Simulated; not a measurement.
## Band gap of InSe/InSe (GaSe type bilayer) from density functionals to GW

Aim: the gap of InSe/InSe (GaSe type bilayer) at several levels of theory on one structure, with the time that each takes.

Calculated with an electronic-structure code; density functionals, hybrids and G0W0, plane waves, PAW.

### 1. Set-up

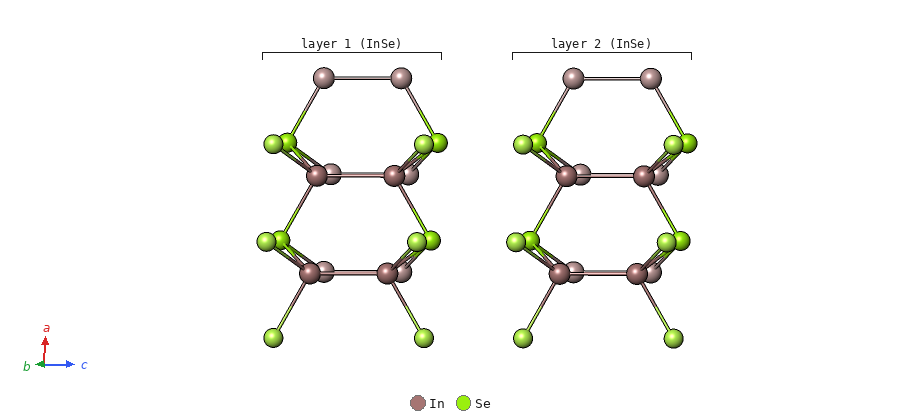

The cell as given, from the side, with the c axis across the page (indium brown, selenium green). 2×1×1 cells are drawn. Some periodic images of atoms are drawn too.

The cell holds 8 atoms: 4 In and 4 Se. Its edges and angles: a = 3.947 Å, b = 3.947 Å, c = 51.700 Å, α = 90.0°, β = 90.0°, γ = 120.0°. It derives from In1Se1. Regions: layer 1 (InSe), 4 atoms (2 In and 2 Se); layer 2 (InSe), 4 atoms (2 In and 2 Se). Vacuum lies along c.

The structure was relaxed with PBEsol-D3(BJ). At the settings of the band run the largest force is still 0.06 eV/Å. The runs that relaxed it are not among those shown. The Coulomb interaction is cut off across the vacuum.

The logs state that the PAW files were generated under PBE.

### 2. PBEsol on the 6×6×1 mesh

Levels along a band path and on the mesh show where this functional puts the band edges.

This step: DFT, PBEsol, plane waves, PAW; PAW set soft_1.

The input, input.yaml:

```yaml
crystal:
  lattice:
    - [3.9470669109, 0.0, 0.0]
    - [-1.9735334554, 3.4182602153, 0.0]
    - [0.0, 0.0, 51.7]
  atoms:
    - { symbol: In, position: [0.3333333333, 0.6666666667, 0.4407504161] }
    - { symbol: In, position: [0.3333333333, 0.6666666667, 0.3875115262] }
    - { symbol: Se, position: [0.6666666667, 0.3333333333, 0.4659187991] }
    - { symbol: Se, position: [0.6666666667, 0.3333333333, 0.3623337815] }
    - { symbol: In, position: [0.3333333333, 0.6666666667, 0.6124884738] }
    - { symbol: In, position: [0.3333333333, 0.6666666667, 0.5592495839] }
    - { symbol: Se, position: [0.6666666667, 0.3333333333, 0.6376662185] }
    - { symbol: Se, position: [0.6666666667, 0.3333333333, 0.5340812009] }
  periodic: [true, true, false]
kpoints:
  mp_grid: { grid: [6, 6, 1] }
  band_path:
    path:
      - [0, 0, 0]
      - [0.5, 0, 0]
      - [0.3333333333333, 0.3333333333333, 0]
      - [0, 0, 0]
    npoints: 10
hamiltonian:
  xc: pbesol
  pseudopotentials: { kind: paw, paw: { folder: soft_1 }, xc_functional: pbe }
scf:
  occupations: { method: fermi_dirac, width: 0.02 }
  n_extra_bands: 6
output:
  eigenvalues: true
  forces: true
  stress: true
  write_density: true
  write_potential: true
  elf: true
  volumetric_format: npy
```

Started as:

```console
$ dft run input.yaml --threads 2 --pin off --max-ram 92160MiB --backend cuda --events-out ev --progress --plain --runs-dir out --devices 1 --max-vram 13GiB
```

Numbers of over 12 decimals in the logs are rounded to 6 here.

What it wrote:

```text
scf.n_extra_bands = 6 over 58 filled bands (N_el = 116.0): the run solves 64 bands
GPUs: using 1 of 1 available (devices: 1).
Engine: dft, x86_64-unknown-linux-gnu
Pseudopotentials: kind: paw
Pseudopotential: In, paw, valence charge 13, recommended cutoff 420 eV (normal), soft_1/In.paw
Pseudopotential: Se, paw, valence charge 16, recommended cutoff 420 eV (normal), soft_1/Se.paw
Functional definition: PBEsol
  exchange = pbesol_x
  correlation = pbesol_c
device memory: the entry about to start is reckoned to put 4.8 GiB on a device that reports 48.8 GiB free (of which the cap on the GPU budget leaves the run 13.0 GiB)
GPU FFT provider: cuFFT
GPU libraries: cuBLAS 13.8.2, cuFFT 12.4.0, cuSOLVER 12.3.4
Crystal: 8 atoms, lattice volume = 697.542 Å³
Basis set: ecut = 420 eV, 13793 PW (Γ), exchange–correlation on 54×54×720 points (8 copies of the dense FFT grid, shifted against one another)
Bands: 64, of which v1, the nominal top of the filled ones, is band 58 counted from 1 (57 counted from 0)
Symmetry: 12 space group operations
Space group: P-6m2 (ITA 187), of the structure as read, at distance tolerance 8.9e-5 Å
k-points: 7 of 36 (time reversal used)
Non-local potential: In, projectors of the file, l = 0: 2, l = 1: 2, l = 2: 2, l = 3: 1
Non-local potential: Se, projectors of the file, l = 0: 2, l = 1: 2, l = 2: 3, l = 3: 1
PAW form: soft (Blöchl's): semilocal exchange-correlation on the pseudo side does not see the compensation charge
PAW frozen core: In, regenerated for the run's functional, and the local potential with it (the file was generated under x = pbe(κ = 0.804, μ = 0.219515), c = pbe(β = 0.066725))
PAW frozen core: Se, regenerated for the run's functional, and the local potential with it (the file was generated under x = pbe(κ = 0.804, μ = 0.219515), c = pbe(β = 0.066725))
PAW one-centre angular grid: In, 590 points (default); XC on 64 Gauss nodes
PAW one-centre angular grid: Se, 590 points (default); XC on 64 Gauss nodes
Initial density: superposition of atomic densities (neutral atoms: chi_scale 0, normalization atom)
Initial wavefunctions: pseudopotential atomic-orbital guess
GPU buffer pool allocated for 262440 grid points (all kernels)
GPU transforms: local potential and band sums: pruned to the plane-wave sphere, on 25×27×360
Functional: x = pbesol(κ = 0.804, μ = 0.123457), c = pbesol(β = 0.046)
iter 1 solved again at ethr=2.95e-3 eV; its pass at ethr=3.10e-3 eV (dr2=3.42e0 eV) is discarded
SCF iter   1: F=—  HF=-43803.387867 eV  |F-HF|=—  |Δ(HF+E_count)|=         —  Δρ=1.67e-2  dr2=3.44e0  ethr=2.95e-3  ⟨swp⟩=1.0  Hψ=2814  notcnv=0
preconditioner: auto → Resta (q_TF=auto, 2.023 Å⁻¹)  ε∞=2.0  [insulator: Δε(μ)=1.454 eV  Ē_g=12.468 eV  σ=0.020 eV  W_gap=1.00  n_scr=110 (ndim 8)  ℏωp=12.3 eV  f_vac=0.656  D(μ)=0.00/eV (n_scr^D=0)  ε∞_Penn≈2.0  vacuum switching on, ρ_ref=1.1e-2 e/Å³]
SCF iter   2: F=—  HF=-43802.583452 eV  |F-HF|=—  |Δ(HF+E_count)|=   8.04e-1  Δρ=8.24e-3  dr2=7.93e-1  ethr=2.95e-3  ⟨swp⟩=4.7  Hψ=880  notcnv=0
SCF iter   3: F=—  HF=-43802.485311 eV  |F-HF|=—  |Δ(HF+E_count)|=   9.81e-2  Δρ=4.41e-3  dr2=2.09e-1  ethr=6.84e-4  ⟨swp⟩=3.9  Hψ=887  notcnv=0  defer=14
SCF iter   4: F=—  HF=-43802.459133 eV  |F-HF|=—  |Δ(HF+E_count)|=   2.62e-2  Δρ=1.22e-3  dr2=1.39e-2  ethr=1.81e-4  ⟨swp⟩=3.6  Hψ=740  notcnv=0  defer=14
SCF iter   5: F=—  HF=-43802.462036 eV  |F-HF|=—  |Δ(HF+E_count)|=   2.90e-3  Δρ=5.31e-4  dr2=2.52e-2  ethr=1.19e-5  ⟨swp⟩=3.1  Hψ=820  notcnv=0  defer=14
SCF iter   6: F=—  HF=-43802.459749 eV  |F-HF|=—  |Δ(HF+E_count)|=   2.29e-3  Δρ=2.04e-4  dr2=8.88e-4  ethr=1.19e-5  ⟨swp⟩=2.3  Hψ=554  notcnv=0  defer=14
SCF iter   7: F=—  HF=-43802.459553 eV  |F-HF|=—  |Δ(HF+E_count)|=   1.96e-4  Δρ=7.63e-5  dr2=5.35e-5  ethr=7.65e-7  ⟨swp⟩=2.9  Hψ=744  notcnv=0  defer=14
SCF iter   8: F=—  HF=-43802.459889 eV  |F-HF|=—  |Δ(HF+E_count)|=   3.36e-4  Δρ=2.20e-5  dr2=7.02e-6  ethr=4.61e-8  ⟨swp⟩=3.3  Hψ=880  notcnv=0  defer=14
SCF iter   9: F=—  HF=-43802.459890 eV  |F-HF|=—  |Δ(HF+E_count)|=   8.47e-7  Δρ=5.51e-6  dr2=4.21e-7  ethr=6.05e-9  ⟨swp⟩=3.0  Hψ=805  notcnv=0  defer=14
SCF iter  10: F=-43802.459890 eV  HF=-43802.459890 eV  |F-HF|=1.45e-8  |Δ(HF+E_count)|=   1.29e-7  Δρ=1.98e-6  dr2=3.65e-8  ethr=8.62e-11  ⟨swp⟩=23.1  Hψ=5029  notcnv=0
SCF 1 converged in 10 iterations: F = -43802.459890 eV  dr2 = 3.65e-8
[...]
device memory: the entry about to start is reckoned to put 3.5 GiB on a device that reports 48.7 GiB free (of which the cap on the GPU budget leaves the run 13.0 GiB)
NSCF: frozen V_eff on 31 k-points
SCF converged after 10 iterations
Free energy (F): -43802.459890 eV
Harris-Foulkes:  -43802.459890 eV  (|F-HF|=1.45e-8)
Internal energy: -43802.459890 eV  (E = F + TS)
E sigma→0 (E₀):  -43802.459890 eV
Fermi energy:    -5.045391 eV
--- Per-component energies (eV) ---
  E_band       = -3275.808134
  E_kinetic    = 1320.025841
  E_local      = -665755.294045  (includes V_loc(G=0)·N_el)
  E_nonlocal   = -96.673977
  E_hartree    = 331921.442985
  E_xc         = -904.542722
  E_vxc        = -719.096837  (∫ρ·V_xc dr)
  E_paw        = -24898.079964  (= ΣΔE_a)
  E_vpaw       = -1867.640286  (= ΣTr[D̂ρ^β])
  E_aug_tail   = -0.000881  (compensation charges beyond the density's cutoff)
  E_ewald      = 314605.685453
  E_core_change = 4.977421  (= ΣΔE_core)
  E_smearing   = -0.000000  (= −TS)
  E_closure    = -0.000000  (closes the sum)
  Σ components = -43802.459890   (vs F -43802.459890, Δ=0.00e0)
--- Forces (eV/Å), atoms counted from 1 ---
  atom   1  In     0.00000000     0.00000000    -0.02096317
  atom   2  In     0.00000000     0.00000000    -0.04502900
  atom   3  Se    -0.00000000    -0.00000000    -0.00810158
  atom   4  Se    -0.00000000    -0.00000000    -0.06402817
  atom   5  In     0.00000000     0.00000000     0.04502900
  atom   6  In     0.00000000    -0.00000000     0.02096317
  atom   7  Se    -0.00000000    -0.00000000     0.06402817
  atom   8  Se    -0.00000000    -0.00000000     0.00810158
  max |Σ_I F_I| component: 2.26e-17 eV/Å
--- 2D stress c σ (N/m, compression-positive) ---
        2.330364      -0.000000       0.000000
       -0.000000       2.330364       0.000000
        0.000000       0.000000       0.000000
  P = ½ c Tr σ = 2.3304 N/m
--- Band table (eV; the first three rows and the last of 7) ---
  k-point 0: bands = [... 54 lower, -6.3112, -6.2698, -6.2698, -5.7860, -4.3978, -3.8948, -3.1081, -2.9746, ... 2 higher]
  k-point 1: bands = [... 54 lower, -6.6161, -6.5677, -6.3450, -5.7290, -3.4029, -3.0523, -2.4696, -2.3339, ... 2 higher]
  k-point 2: bands = [... 54 lower, -7.1251, -7.0704, -6.5720, -6.1763, -3.6783, -3.4004, -3.3434, -3.0595, ... 2 higher]
  k-point 6: bands = [... 54 lower, -7.5070, -7.2112, -7.1119, -6.9871, -3.6739, -3.4882, -2.9019, -2.6146, ... 2 higher]
```

It took 9 s on 1 × NVIDIA H100 80GB HBM3 (shared by 6 runs) with 2 threads of AMD EPYC 7R13 (Zen 3), shared host; peak memory 1.3 GiB; 11 s of CPU time.

In the SCF lines HF is the Harris–Foulkes energy and dr2 the Hartree energy of the density residual, in eV; the loop may stop once dr2 is under the threshold and the program's other checks hold. Hψ counts applications of the Hamiltonian.

Numbers from this step:

```yaml
filled_bands: 58
gap: 1.326 eV
valence_top_at: k = (0.150, 0.000, 0.000)
conduction_bottom_at: Γ
least_direct_gap: 1.388 eV
cell_height: 51.70 Å
thickness_between_outer_atoms: 14.23 Å
ionisation_potential_top_face: 5.724 eV
electron_affinity_top_face: 4.398 eV
```

Over mesh and path the gap is 1.326 eV, from k = (0.150, 0.000, 0.000) to k = Γ. The least direct gap found is 1.388 eV, at k = Γ. On the 6×6×1 mesh alone the same run gives 1.331 eV, so that mesh misses an edge of PBEsol: 1.331 − 1.326 = +0.005 eV.

### 3. PBEsol+SOC on the 6×6×1 mesh

This run has two-component orbitals with spin-orbit coupling.

This step: DFT, PBEsol with spin-orbit coupling, plane waves, PAW; PAW set soft_1.

input.yaml, as its differences from that of step 2:

```diff
@@ -19,13 +19,16 @@
     path:
-      - [0, 0, 0]
-      - [0.5, 0, 0]
-      - [0.3333333333333, 0.3333333333333, 0]
-      - [0, 0, 0]
-    npoints: 10
+      - [0.0, 0.0, 0.0]
+      - [0.5, 0.0, 0.0]
+      - [0.3333333333, 0.3333333333, 0.0]
+      - [0.15, 0.0, 0.0]
+    npoints: 1
 hamiltonian:
   xc: pbesol
-  pseudopotentials: { kind: paw, paw: { folder: soft_1 }, xc_functional: pbe }
+  pseudopotentials: { kind: paw_fr, paw: { folder: soft_1 }, xc_functional: pbe }
 scf:
-  occupations: { method: fermi_dirac, width: 0.02 }
-  n_extra_bands: 6
+  occupations: { method: fixed }
+  n_extra_bands: 12
+magnetization:
+  noncollinear: true
+  spin_orbit: true
 output:
@@ -34,5 +37 @@
   stress: true
-  write_density: true
-  write_potential: true
-  elf: true
-  volumetric_format: npy
```

What it wrote:

```text
[...]
GPUs: using 1 of 1 available (devices: 1).
[...]
non-collinear run that drives no moment, with spin-orbit: no starting moment large enough to seed its density (crystal.atoms[].spin), no starting occupations that ask for one, no magnetisation constraint and no magnetic field, so the semilocal B_xc is pinned to zero
[...]
GPU FFT provider: cuFFT
GPU libraries: cuBLAS 13.8.2, cuFFT 12.4.0, cuSOLVER 12.3.4
Crystal: 8 atoms, lattice volume = 697.542 Å³
Basis set: ecut = 420 eV, 13793 PW (Γ), exchange–correlation on 54×54×720 points (8 copies of the dense FFT grid, shifted against one another)
Bands: 128, of which v1, the nominal top of the filled ones, is band 116 counted from 1 (115 counted from 0)
Symmetry: 12 space group operations + 12 with time reversal
[...]
k-points: 7 of 36 (time reversal used)
[...]
atom   4  Se    -0.00000000    -0.00000000    -0.05993974
  atom   5  In     0.00000000     0.00000000     0.03941382
  atom   6  In     0.00000000     0.00000000     0.02628356
  atom   7  Se     0.00000000    -0.00000000     0.05993974
  atom   8  Se    -0.00000000    -0.00000000     0.01273517
  max |Σ_I F_I| component: 2.86e-17 eV/Å
--- 2D stress c σ (N/m, compression-positive) ---
        2.274192      -0.000000       0.000000
       -0.000000       2.274192       0.000000
        0.000000       0.000000       0.000000
  P = ½ c Tr σ = 2.2742 N/m
--- Band table (eV; the first three rows and the last of 7) ---
  k-point 0: bands = [... 112 lower, -6.1198, -6.1198, -5.7347, -5.7347, -4.3883, -4.3883, -3.8866, -3.8866, ... 8 higher]
  k-point 1: bands = [... 112 lower, -6.2866, -6.2866, -5.7080, -5.7080, -3.3938, -3.3938, -3.0462, -3.0462, ... 8 higher]
  k-point 2: bands = [... 112 lower, -6.5449, -6.5449, -6.1614, -6.1614, -3.6759, -3.6759, -3.4054, -3.4054, ... 8 higher]
  k-point 6: bands = [... 112 lower, -7.1589, -7.0622, -7.0141, -6.9563, -3.6837, -3.6506, -3.4893, -3.4730, ... 8 higher]
[key lines of the parts left out:]
SCF converged after 11 iterations
Magnetization: |M| = 0.0000 μB,  M = (+0.0000, +0.0000, +0.0000) μB
Free energy (F): -43810.595871 eV
Fermi energy:    -5.708050 eV
```

Wall time 9 s (1 × NVIDIA H100 80GB HBM3 (shared by 6 runs) with 2 threads); peak memory 1.4 GiB; 11 s of CPU time.

Numbers from this step:

```
gap                             : 1.313 eV
valence top at                  : k = (0.150, 0.000, 0.000)
conduction bottom at            : Γ
least direct gap                : 1.346 eV
cell height                     : 51.70 Å
thickness between outer atoms   : 14.23 Å
ionisation potential (top face) : 5.701 eV
electron affinity (top face)    : 4.388 eV
```

Over mesh and listed points the gap is 1.313 eV, from k = (0.150, 0.000, 0.000) to k = Γ. The least direct gap found is 1.346 eV, at k = Γ. On the 6×6×1 mesh alone the same run gives 1.320 eV, so that mesh misses an edge of PBEsol+SOC: 1.320 − 1.313 = +0.007 eV. PBEsol+SOC against PBEsol: 1.313 − 1.326 = −0.013 eV, with the same mesh, set of files (read in its fully relativistic form for the spin-orbit run) and cutoff, and both edges at the same k points. The spin-orbit run sees mesh and listed points alone, so its gap is an upper bound: the coupling can move an edge off these points, the more so as this crystal has no centre of inversion, and the change over the zone, its sign included where it is small, is not known.

### 4. HSE06 on the 6×6×1 mesh

HSE06 mixes in a quarter of exact exchange at short range.

This step: DFT, HSE06, plane waves, PAW; PAW set soft_1.

input.yaml, as its differences from that of step 3:

```diff
@@ -25,13 +25,8 @@
 hamiltonian:
-  xc: pbesol
-  pseudopotentials: { kind: paw_fr, paw: { folder: soft_1 }, xc_functional: pbe }
+  xc: hse06
+  pseudopotentials: { kind: paw, paw: { folder: soft_1 } }
 scf:
   occupations: { method: fixed }
-  n_extra_bands: 12
-magnetization:
-  noncollinear: true
-  spin_orbit: true
+  n_extra_bands: 6
 output:
   eigenvalues: true
-  forces: true
-  stress: true
```

What it wrote:

```text
[...]
GPUs: using 1 of 1 available (devices: 1).
[...]
davidson cushion auto → on  (no smearing: the cushion is to keep the highest requested band from converging to the state above it; pin scf.eigensolver.cushion to override)
[...]
GPU FFT provider: cuFFT
GPU libraries: cuBLAS 13.8.2, cuFFT 12.4.0, cuSOLVER 12.3.4
Crystal: 8 atoms, lattice volume = 697.542 Å³
Basis set: ecut = 420 eV, 13793 PW (Γ)
[...]
k-point 0: bands = [... 54 lower, -6.9037, -6.8621, -6.8621, -6.2613, -4.0406, -3.5518, -2.6846, -2.5344, ... 2 higher]
  k-point 1: bands = [... 54 lower, -7.2320, -7.1828, -6.8771, -6.2279, -3.0295, -2.6717, -2.1152, -1.9644, ... 2 higher]
  k-point 2: bands = [... 54 lower, -7.7851, -7.7290, -7.1216, -6.6951, -3.4557, -3.1740, -2.9575, -2.6682, ... 2 higher]
  k-point 6: bands = [... 54 lower, -8.2172, -7.7839, -7.6870, -7.6457, -3.5398, -3.3543, -2.4903, -2.1781, ... 2 higher]
  the weakly bound empty levels are not read free of the cell's end (exact_exchange)
[key lines of the parts left out:]
Free energy (F): -44294.067810 eV
Fermi energy:    -6.227914 eV
```

Elapsed: 89 s, on 1 × NVIDIA H100 80GB HBM3 (shared by 6 runs) with 2 threads; peak memory 2.5 GiB.

This step gave:

```
gap                             : 2.180 eV
valence top at                  : k = (0.150, 0.000, 0.000)
conduction bottom at            : Γ
least direct gap                : 2.221 eV
ionisation potential (top face) : 6.221 eV
electron affinity (top face)    : 4.041 eV
exact-exchange fraction         : 0.25
```

Over mesh and listed points the gap is 2.180 eV, from k = (0.150, 0.000, 0.000) to k = Γ. The least direct gap found is 2.221 eV, at k = Γ. On the 6×6×1 mesh alone the same run gives 2.187 eV, so that mesh misses an edge of HSE06: 2.187 − 2.180 = +0.007 eV. HSE06 against PBEsol: 2.180 − 1.326 = +0.854 eV, with the same mesh, files and cutoff, and both edges at the same k points.

(Continued in part 2 of 2.)

[Paths, hosts, dates, memory and timing lines, banners, echoed tables and standing remarks are left out of the program output.]

[Logs are printed without paths, hosts, clocks, repeated set-up lines and the standing remarks that a program may print on its own settings, such as how far it seeks lower states.]

[Runs of the session that timed out or met a known fault of the program may be left out.]

[Cells called generated may have been cut or substituted from an entry of the Crystallography Open Database or the Materials Project.]

[Hosts, paths, dates, database ids (printed as entryN), source tags and the programs' standing remarks are cut or masked in the printed files.]
